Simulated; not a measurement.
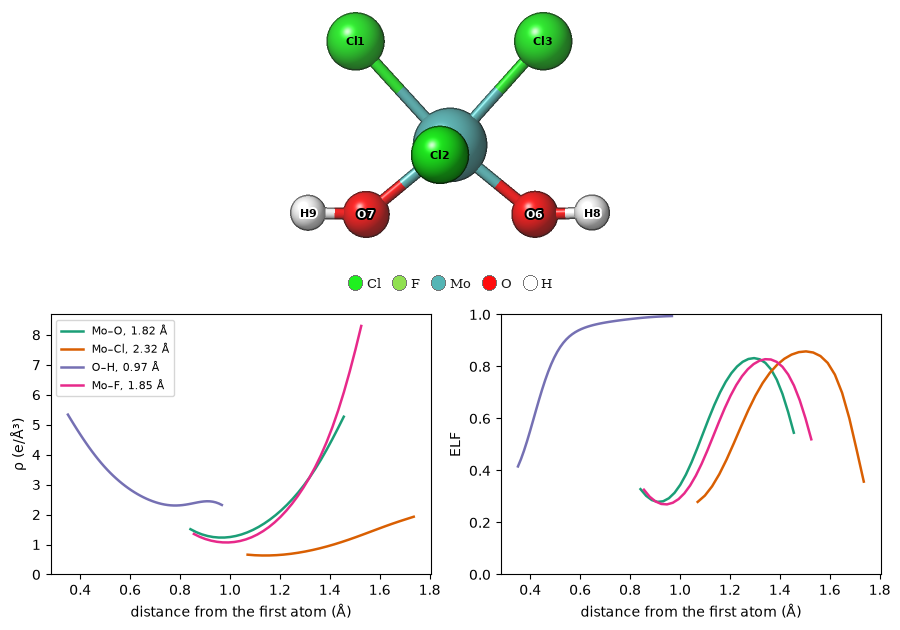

*Cl3FH2MoO2. Electron density and electron localisation function along straight lines between neighbouring atoms. The curves leave out the atomic cores. The structure is drawn too.*

Geometry: PBE0-D4/def2-SVP; core potentials replace the inner electrons of Mo.

Theory: isolated molecule in a Gaussian basis; Kohn-Sham density functional theory, functional PBE0.

The calculation's input:

```
crystal:
  periodic: [false, false, false]
  atoms:
    - {symbol: Cl, position_ang: [1.585194, 1.822060, 0.273085]}
    - {symbol: Cl, position_ang: [-0.475437, 0.558928, -1.937723]}
    - {symbol: Cl, position_ang: [-1.392675, 1.364386, 1.101853]}
    - {symbol: F, position_ang: [0.753863, -0.487428, 1.900952]}
    - {symbol: Mo, position_ang: [0.210198, -0.055133, 0.186576]}
    - {symbol: O, position_ang: [-1.048622, -1.368842, 0.232954]}
    - {symbol: O, position_ang: [1.628104, -0.957446, -0.511984]}
    - {symbol: H, position_ang: [-2.001120, -1.441285, 0.387083]}
    - {symbol: H, position_ang: [2.503848, -0.748901, -0.866723]}
basis:
  gaussian:
    orbitals: def2-SVPD
magnetization:
  spin_polarized: false
  initial_magnetization: 0
hamiltonian:
  xc: pbe0
output:
  forces: true
  orbitals: {seedname: orbitals}
```

Command:

```sh
dft run input.yaml --threads 2 --pin off --max-ram 6090MiB --events-out events.jsonl --progress --plain --runs-dir runs
```

Compare the contacts.

Mo–O (1.82 Å): ρ is about 1.3 e/Å³ halfway; the ELF peaks at about 0.85 in the valence shell of O, 0.5 Å from its nucleus, and drops to about 0.30 between the two atoms.
Mo–Cl (2.32 Å): the density is about 0.64 e/Å³ at the midpoint; the ELF peaks at about 0.85 in the valence shell of Cl, 0.8 Å from its nucleus, and is about 0.40 at the midpoint.
O–H (0.97 Å): ρ at the midpoint is about 3.7 e/Å³; the ELF climbs to about 1 towards the hydrogen, as it does in any bond to H: a covalent bond by its length.
Mo–F (1.85 Å): ρ is about 1.1 e/Å³ halfway; the ELF peaks at about 0.85 in the valence shell of F, 0.5 Å from its nucleus, and drops to about 0.25 between the two atoms.

Time and hardware: the run behind this (9 atoms in its input) took 13 s of wall time on 2 threads of Arm Neoverse V1. The host was shared, so the time is rough. The program was a development build.
